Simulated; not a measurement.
**C₃H₉AlO₃ (SMILES CC(C)[O][Al]([OH])[OH]): density, localisation and related maps**

Input

```
crystal:
  periodic: [false, false, false]
  atoms:
    - symbol: C
      position_ang: [-0.369807, -1.734146, -0.677771]
    - symbol: C
      position_ang: [0.139270, -0.302860, -0.601412]
    - symbol: C
      position_ang: [0.402340, 0.136266, 0.830891]
    - symbol: Al
      position_ang: [-2.375748, 0.987164, -0.914979]
    - symbol: O
      position_ang: [-0.762884, 0.573874, -1.227489]
    - symbol: O
      position_ang: [-3.176399, 2.108027, -1.903471]
    - symbol: O
      position_ang: [-3.190970, 0.276661, 0.393640]
    - symbol: H
      position_ang: [0.359597, -2.445129, -0.260030]
    - symbol: H
      position_ang: [-1.310347, -1.833407, -0.110258]
    - symbol: H
      position_ang: [-0.562137, -2.014878, -1.724456]
    - symbol: H
      position_ang: [1.089283, -0.240146, -1.165378]
    - symbol: H
      position_ang: [1.164749, -0.494618, 1.313346]
    - symbol: H
      position_ang: [-0.524804, 0.069889, 1.424608]
    - symbol: H
      position_ang: [0.756122, 1.178282, 0.851041]
    - symbol: H
      position_ang: [-2.765882, 2.539436, -2.654307]
    - symbol: H
      position_ang: [-4.101340, 0.466091, 0.625026]
basis:
  gaussian:
    orbitals: def2-SVPD
hamiltonian:
  xc: {name: PBE0}
output: {forces: true, orbitals: {seedname: orbitals}}
```

Run with:

```sh
dft run input.yaml --threads 2 --pin off --max-ram 6090MiB --events-out events.jsonl --progress --plain --runs-dir runs
```

Geometry: PBE0-D4/def2-SVP.

The calculation used an electronic-structure code, isolated molecule in a Gaussian basis; Kohn-Sham density functional theory, functional PBE0.

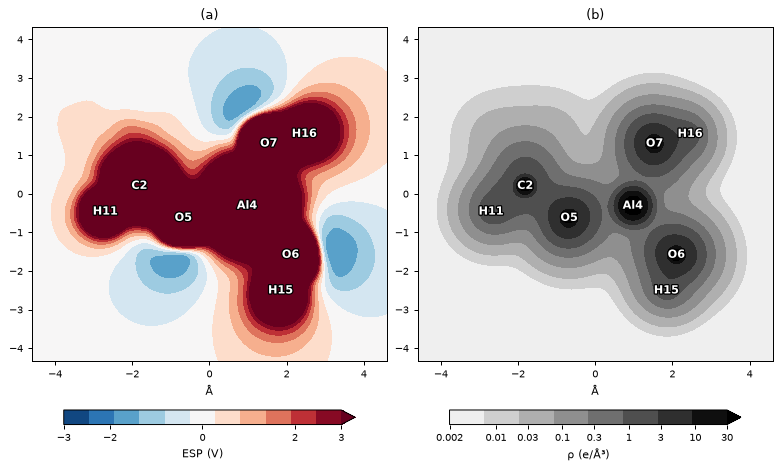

Figure 1. (a) electrostatic potential; (b) electron density on the plane of atoms Al4, O6 and H15.

### What do the fields say about this system?

- The section cuts through C, Al, O and H sites.
- C–O (1.41 Å): the density is about 2 e/Å³ at the midpoint, with its minimum of 1.7 e/Å³ about 0.5 Å from C.
- Al–O (1.69 Å): ρ is about 0.84 e/Å³ halfway.
- O–H (0.96 Å): the density is about 3.7 e/Å³ at the midpoint.
- C–H (1.11 Å): ρ is about 2 e/Å³ halfway.
- In this plane, outside the dense part of the molecule, the potential is most negative (−1.9 V) near O5.

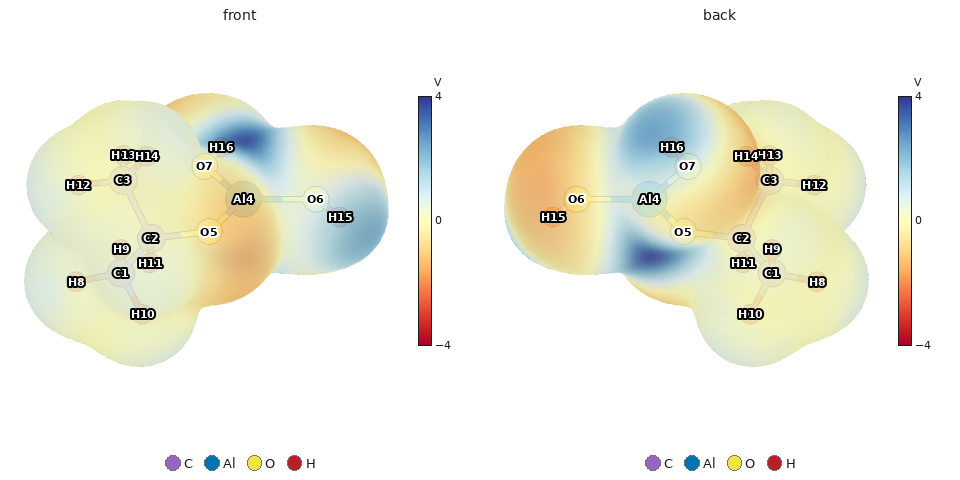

Figure 2. The electrostatic potential painted on the density surface at 0.002 e/bohr³, seen from the front and from behind; the colour scale runs from red (negative) to blue (positive).

### Where is the surface potential most negative and most positive?

The most negative region (about −1.4 V, or −32 kcal/mol for a unit charge) lies over O6, the most positive (about +3.5 V, or +81 kcal/mol for a unit charge) over Al4. O6 is a likely acceptor of a hydrogen bond.

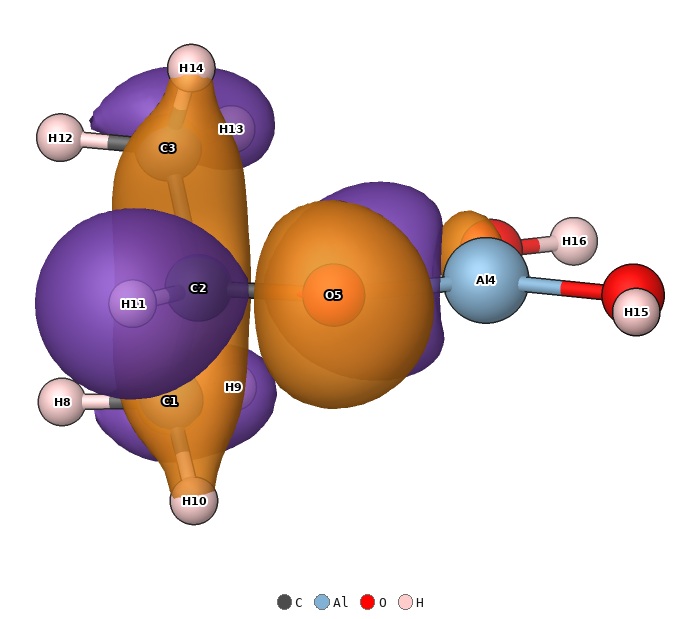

Figure 3. The HOMO−1 at ±0.1 Å⁻³ᐟ² (orange and purple are the two phases), seen across its widest extent.

### Describe this orbital and give its energy.

It lies mainly on O5 (about 45 %), C2 (about 15 %), H11 (about 10 %), C1 (about 5 %) and C3 (about 5 %). Its energy is −8.18 eV.

Timing: the run behind this (16 atoms in its input) took 12 s of wall time on 2 threads of Arm Neoverse V2. The host was shared, so the time is rough. The program was a development build.
